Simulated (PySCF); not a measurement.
```yaml
atoms:
  - { symbol: C, position_ang: [-0.7143, -0.1005, 1.3226] }
  - { symbol: C, position_ang: [-0.0277, 0.1379, -0.0225] }
  - { symbol: C, position_ang: [0.4024, 1.6025, -0.1311] }
  - { symbol: Si, position_ang: [1.5115, -1.0106, -0.1915] }
  - { symbol: C, position_ang: [-0.9195, -0.2002, -1.1741] }
  - { symbol: N, position_ang: [-1.9421, -0.9278, -1.2189] }
  - { symbol: H, position_ang: [-0.0609, 0.2022, 2.1381] }
  - { symbol: H, position_ang: [-0.9597, -1.1521, 1.4657] }
  - { symbol: H, position_ang: [-1.6346, 0.4817, 1.3912] }
  - { symbol: H, position_ang: [0.8791, 1.8005, -1.0892] }
  - { symbol: H, position_ang: [-0.4627, 2.2598, -0.0390] }
  - { symbol: H, position_ang: [1.1060, 1.8577, 0.6590] }
  - { symbol: H, position_ang: [1.0763, -2.4018, -0.0796] }
  - { symbol: H, position_ang: [2.4305, -0.6711, 0.8962] }
  - { symbol: H, position_ang: [2.1469, -0.7691, -1.4856] }
  - { symbol: H, position_ang: [-0.6152, 0.2357, -2.1241] }
  - { symbol: H, position_ang: [-2.2230, -1.3328, -0.3270] }
```

Geometry: GFN2-xTB.

Method: PBE0/pcSseg-1, SCF density, gas phase, non-relativistic in PySCF.

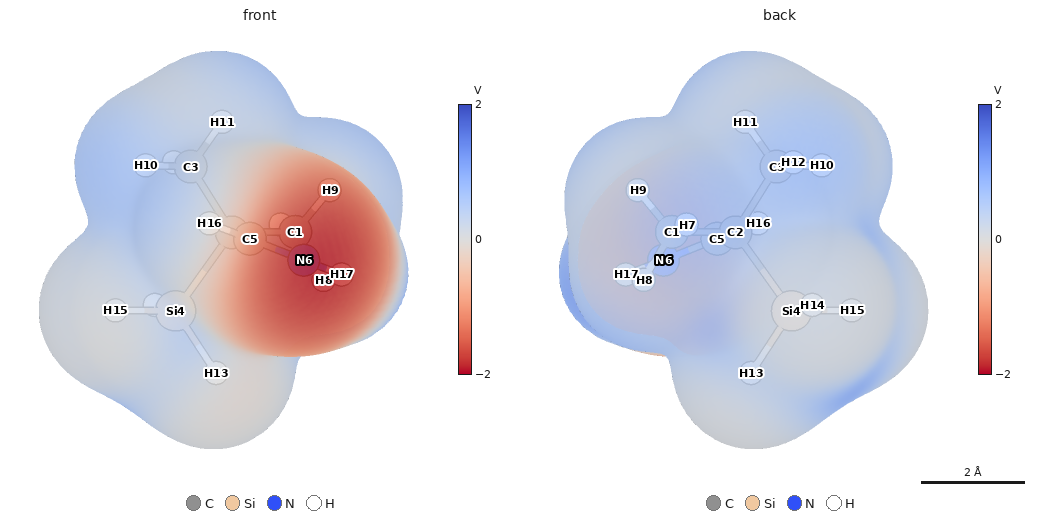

C$_{4}$H$_{11}$NSi. The electrostatic potential painted on the density surface at 0.001 e/bohr³, seen from the front and from behind; red is negative and blue positive.

> Describe the electrostatic potential map.

The most negative region (about −1.8 V) lies over N6, the most positive (about +1.0 V) over H17. N6 is a likely acceptor of a hydrogen bond.

The PBE0/pcSseg-1 NMR shielding run behind this (17 atoms in its input) took 41 s (wall time) on one thread of Arm Neoverse V1, with a peak memory of 0.74 GiB. The host was shared with other jobs.
